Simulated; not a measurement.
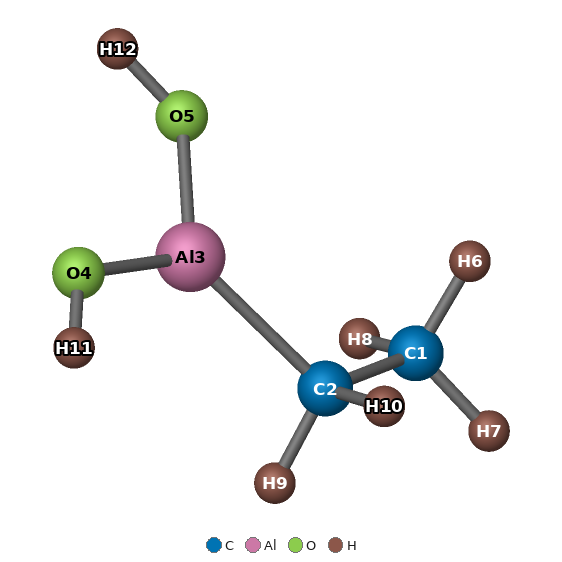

Harmonic vibrations computed with RKS PBE0-D4/def2-TZVP at a stationary point of the same level.

How many imaginary frequencies does it have?

A minimum: no imaginary frequency, and the lowest mode lies at 27 cm⁻¹.

How many vibrational modes are there, and where do they lie?

30 modes: 27, 108, 164, 219, 262, 296, 324, 385, 552, 610, 624, 646, 825, 909, 935, 970, 1040, 1229, 1254, 1411, 1440, 1490, 1499, 3023, 3041, 3057, 3105, 3120, 3958, 3972 cm⁻¹.

Time and hardware: the PBE0-D4/def2-TZVP vibrational analysis behind this (12 atoms in its input) needed 2.7 min of wall time on 4 threads of Arm Neoverse V1. The host was shared with other jobs. The program was a development build.
